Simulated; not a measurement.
**Hf2F: one candidate structure**

Where does Hf2F go from the start given, AlB2 type (P6/mmm, No. 191)?

Method: DFT PBE, scalar-relativistic, plane waves, PAW.

### Step 1. The starting structure

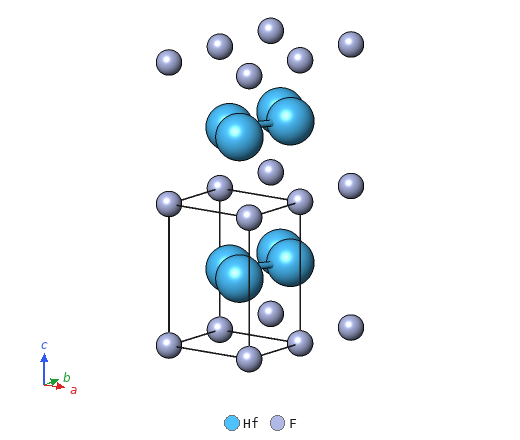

Start, viewed slightly off an axis; hafnium blue, fluorine light blue. 1×2×2 cells are drawn. Atoms on the faces are drawn again on the opposite ones.

As a file:

```cif
data_structure
_symmetry_space_group_name_H-M 'P 1'
_symmetry_Int_Tables_number 1
_cell_length_a 3.6810
_cell_length_b 3.6810
_cell_length_c 3.9745
_cell_angle_alpha 90.000
_cell_angle_beta 90.000
_cell_angle_gamma 120.000
_cell_volume 46.64
loop_
_atom_site_label
_atom_site_type_symbol
_atom_site_fract_x
_atom_site_fract_y
_atom_site_fract_z
_atom_site_occupancy
Hf1 Hf 0.33333 0.66667 0.50000 1
Hf2 Hf 0.66667 0.33333 0.50000 1
F1 F 0.00000 0.00000 0.00000 1
```

### Step 2. A first look at the start

Contents of input.yaml:

```yaml
crystal:
  lattice:
    - [3.6809971178, 0.0, 0.0]
    - [-1.8404985589, 3.1878370153, 0.0]
    - [0.0, 0.0, 3.9744985491]
  atoms:
    - { symbol: Hf, position: [0.3333333333, 0.6666666667, 0.5] }
    - { symbol: Hf, position: [0.6666666667, 0.3333333333, 0.5] }
    - { symbol: F, position: [0.0, 0.0, 0.0] }
basis:
  ecutwfc: 420
kpoints:
  mp_grid: { grid: [6, 6, 4] }
hamiltonian:
  xc: pbe
scf:
  occupations: { method: gaussian, width: 0.1 }
  lower_state_search: "off"
output:
  forces: true
  stress: true
  eigenvalues: true
```

On the command line:

```console
$ dft run input.yaml --threads 1 --pin off --max-ram 2560MiB --backend cpu --events-out ev --progress --plain --runs-dir out
```

What it wrote, shortened:

```text
Warning: RAYON_NUM_THREADS=1 ignored (pool sized by the plan → 1); use --threads N
[...]
Pseudopotentials: kind: paw
Pseudopotential: Hf, paw, valence charge 26, recommended cutoff 420 eV (normal), Hf.paw
Pseudopotential: F, paw, valence charge 7, recommended cutoff 420 eV (normal), F.paw
Functional definition: PBE
[...]
Crystal: 3 atoms, lattice volume = 46.638 Å³
Basis set: ecut = 420 eV, 901 PW (Γ), exchange–correlation on 50×50×54 points (8 copies of the dense FFT grid, shifted against one another)
Bands: 36, of which v1, the nominal top of the filled ones, is band 30 counted from 1 (29 counted from 0)
Symmetry: 24 space group operations
Space group: P6/mmm (ITA 191), of the structure as read, at distance tolerance 3.6e-5 Å
[...]
SCF iter   9: F=-32238.316178 eV  HF=-32238.316178 eV  |F-HF|=1.05e-9  |Δ(HF+E_count)|=   1.42e-7  Δρ=6.35e-6  dr2=2.01e-8  ethr=1.69e-10  ⟨swp⟩=10.3  Hψ=3886  notcnv=0
[...]
SCF converged after 9 iterations
Free energy (F): -32238.316178 eV
[...]
E sigma→0 (E₀):  -32238.302436 eV
Entropy (-TS):   -0.027485 eV (-9.162 meV/atom)
Fermi energy:    20.023936 eV
[...]
--- Forces (eV/Å), atoms counted from 1 ---
  atom   1  Hf     0.00000000     0.00000000     0.00000000
  atom   2  Hf     0.00000000    -0.00000000     0.00000000
  atom   3  F      0.00000000     0.00000000     0.00000000
[...]
--- Stress (GPa, compression-positive) ---
       94.123255      -0.000000       0.000000
        0.000000      94.123255       0.000000
        0.000000       0.000000       0.477160
  P = ⅓ Tr σ = 62.9079 GPa (629.079 kbar)
--- Band table (eV; the first three rows and the last of 21) ---
[...]
```

Run time: 2.7 s. Hardware: 1 thread of Intel Xeon 6975P-C (Granite Rapids), shared host; peak memory 0.34 GiB.

Read-out: pressure 62.9 GPa, largest force 0.00 eV/Å, gap on this mesh none (metal). With stress or forces this large, a rough relaxation on a coarse mesh goes ahead of the careful one.

(Continued in part 2 of 4.)
